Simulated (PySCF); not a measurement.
# C3H8OSi: what the fields show

```xyz
13

C     1.6697   -1.0464    0.5604
O     0.7824   -0.0589    1.0077
C     0.1111    0.5858   -0.0392
C    -1.1674    1.3012    0.3816
Si   -1.4805   -0.1908   -0.7244
H     2.1092   -1.5034    1.4453
H     1.1431   -1.8098   -0.0291
H     2.4649   -0.6157   -0.0618
H     0.7902    1.1438   -0.6867
H    -1.3811    1.2334    1.4385
H    -1.2855    2.3088    0.0093
H    -1.8127    0.0552   -2.1151
H    -1.9480   -1.4028   -0.0828
```

Geometry: GFN2-xTB.

Theory: PySCF, PBE0/def2-SVPD, SCF density, gas phase.

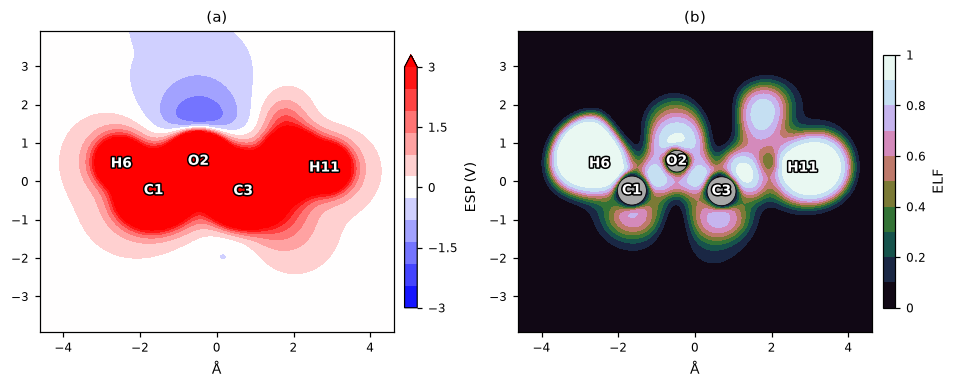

Figure 1. (a) molecular electrostatic potential; (b) electron localisation function on the plane of atoms C1, O2 and C3. Grey discs cover the atomic cores in the ELF map.

**Interpret the plot.**

- The section cuts through C, O and H sites.
- C–O (1.40 Å): the ELF peaks at about 0.90 between the atoms: a polar covalent bond.
- C–H (1.09 Å): the ELF climbs to about 1 towards the hydrogen, as it does in any bond to H; a covalent bond by its length.
- The ELF also peaks beside O2, away from the bonds: lone-pair regions.
- In this plane, outside the dense part of the molecule, the potential is most negative (−1.9 V) near O2.

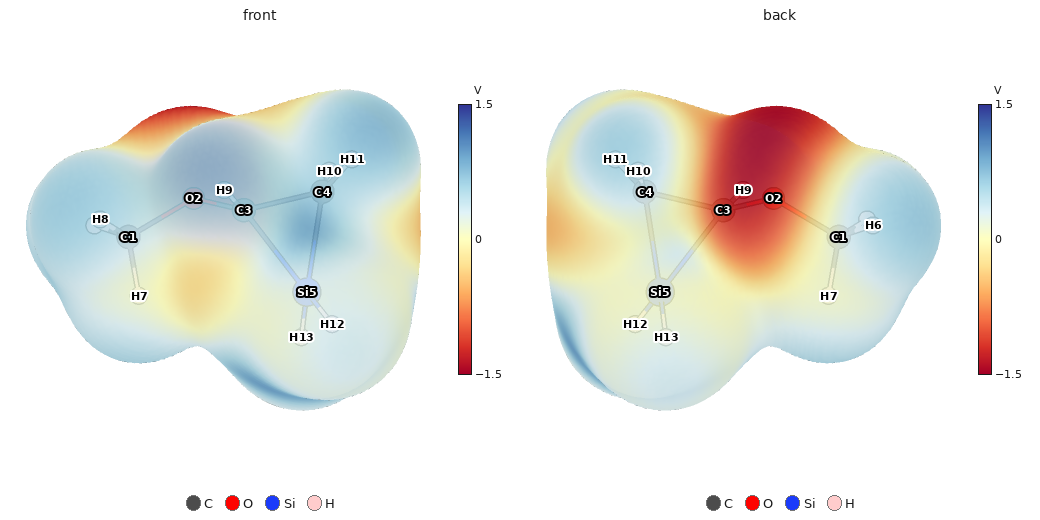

Figure 2. The electrostatic potential painted on the density surface at 0.002 e/bohr³, seen from the front and from behind; the colour scale runs from red (negative) to blue (positive).

**Where is the surface potential most negative and most positive?**

The most negative region (about −1.5 V, or −35 kcal/mol for a unit charge) lies over O2, the most positive (about +0.9 V, or +21 kcal/mol for a unit charge) over Si5. O2 is a likely acceptor of a hydrogen bond.

**How polar is the molecule by this calculation?**

Its dipole moment is 1.11 D.

Time and hardware: the TDDFT PBE0/def2-SVPD run behind this (13 atoms in its input) took 40 s (wall time) on one thread of Arm Neoverse N1, with a peak memory of 0.7 GiB. The host was shared with other jobs.
